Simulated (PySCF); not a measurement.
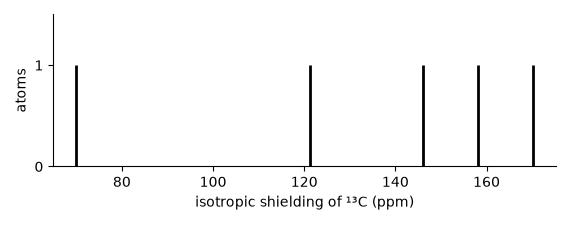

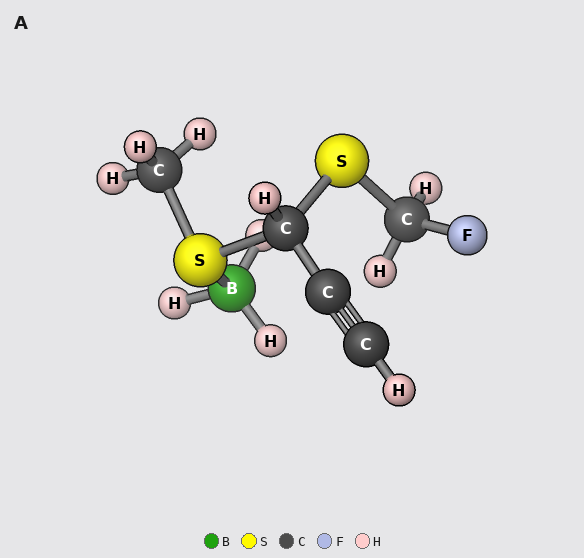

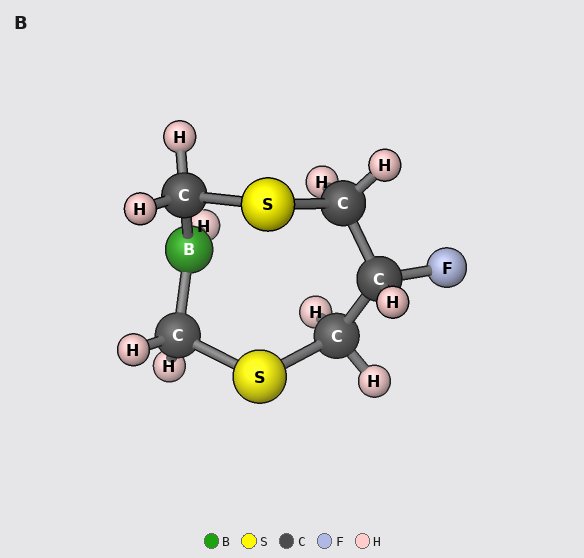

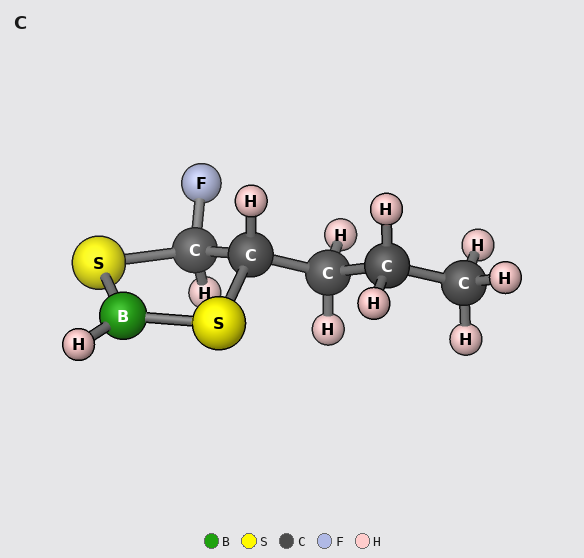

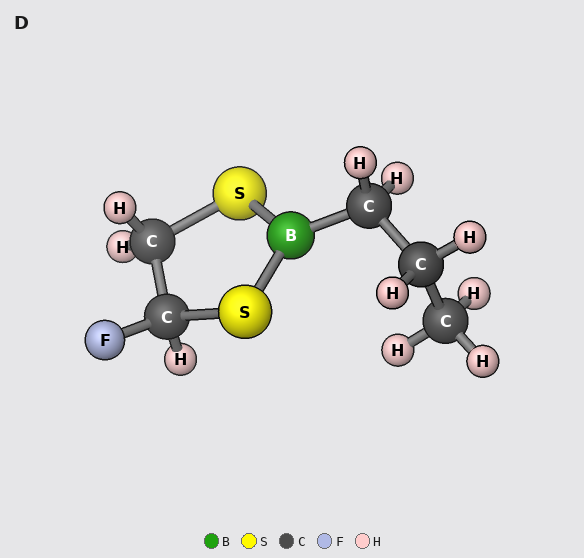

The sticks are computed shieldings of one of the molecules, for one fixed geometry (GFN2-xTB) with near-equal lines merged to their mean. Low shielding means a high chemical shift. Method: GIAO PBE0/pcSseg-1 NMR shielding, non-relativistic, gas phase (PySCF 2.14.0).

> Which molecule gives this pattern?

C, `CCC[C@@H]1SBS[C@H]1F`. Its 5 C atoms give lines at 69.9, 121.2, 146.0, 158.1, 170.2 ppm.

The geometry is semi-empirical. Around B such bond lengths and angles can be off by a tenth of an ångström or more and by several degrees, and values that hang on the shape move with them.

Time and hardware: 4 timed runs behind this (PBE0/pcSseg-1 NMR shielding; inputs of 19 atoms) needed 45 to 52 s of wall time each, on one thread of Arm Neoverse V2. The hosts were shared, so the times are rough.
